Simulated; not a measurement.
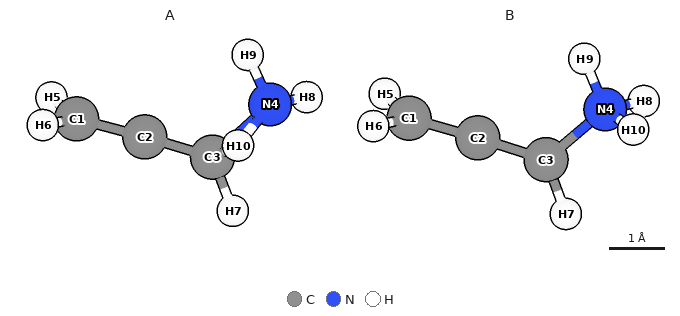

Two geometries of C₃H₆N (charge +1), drawn at one scale. One is the start of a relaxation, the other its converged end. A ball-and-stick model, seen face on.

These are results of RKS PBE-D4/def2-SVP, not measurements. (force threshold 0.03 eV/Å; at most 250 steps)

Which geometry has the lower energy?

Structure B is the relaxed one. H10 moves most after the best rigid fit: 1.09 Å. By element the largest moves are H 1.09 Å, C 0.15 Å, N 0.13 Å. Near-neighbour distances that change, for instance: C3–H10 1.060 → 2.116 Å, N4–H10 1.107 → 1.041 Å, C3–H7 1.082 → 1.102 Å, C1–H5 1.086 → 1.105 Å. Bonds break, among them: C3–H10 (1.06 → 2.12 Å). Among the angles between lasting bonds that change: C3–N4–H10 45.6° → 112.0°, H8–N4–H10 144.4° → 106.8°. The energy falls by 79.9 kcal/mol in 13 accepted moves (16 points after the start). Largest force component: 7.2 eV/Å at the start, 0.029 eV/Å at the end. The line search rejected the trial steps at points 7, 11, 13 of the run, counted from 0. The forces were under the threshold at step 14 (counted from 0), but the run went on from there. The run took 20 s on 2 threads of Arm Neoverse V2 (shared host).
